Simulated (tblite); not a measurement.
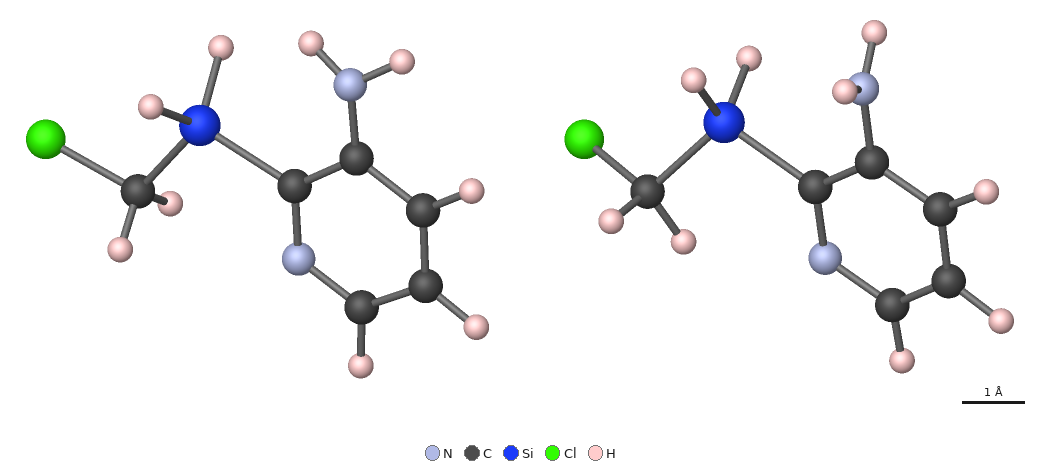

Two geometries of C₆H₉ClN₂Si, drawn at one scale. One is the start of a relaxation, the other its converged end. Style: ball-and-stick. Shown at a tilt.

The calculation used GFN2-xTB geometry optimisation, gas phase in tblite. 

Q: Which of the two is the end point?

A: The left one is the relaxed one. The largest move after the best rigid fit is that of an H atom, 1.49 Å. By element the largest moves are H 1.49 Å, Cl 0.51 Å, C 0.34 Å, N 0.29 Å, Si 0.12 Å. Some distances before and after: H–N 1.060 → 1.007 Å, C–N 1.360 → 1.318 Å, C–N 1.406 → 1.371 Å, H–N 1.040 → 1.005 Å. Among the angles between lasting bonds that change: Si–C–H 106.2° → 112.6°, Cl–C–H 112.3° → 106.8°, N–C–H 121.2° → 115.8°. Among other motions, torsion angles change about C–Si by about 30°, C–Si by about 25°. The energy falls by 0.965 eV in 152 geometry steps.

Timing: the GFN2-xTB geometry optimisation behind this (19 atoms in its input) took 2.7 s of wall time on one thread of Arm Neoverse N1, with a peak memory of 0.18 GiB. The host was shared with other jobs, which can slow a run.
